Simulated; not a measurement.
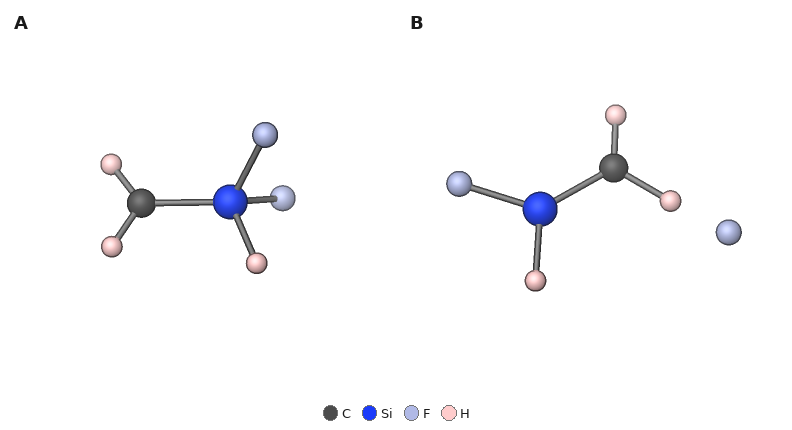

2 stationary structures of one formula. State: charge −1, singlet. Geometries: PBE0-D4/def2-TZVPD. Electronic energies: RHF-CCSD(T) (frozen core)/def2-TZVPPD, without zero-point energy. No frequency run is at hand to confirm each as a minimum. Each is one conformer, not always the lowest.

Rank them by energy, lowest first.

Answer. A is lowest (Cs); B lies 298.4 kJ/mol above it (Cs).

Timing: two timed runs behind this (CCSD(T)/def2-TZVPPD; inputs of 7 atoms) took 1.7 min of wall time each, on 2 threads of Arm Neoverse V2. The hosts were shared, so the times are rough. The program was a development build.
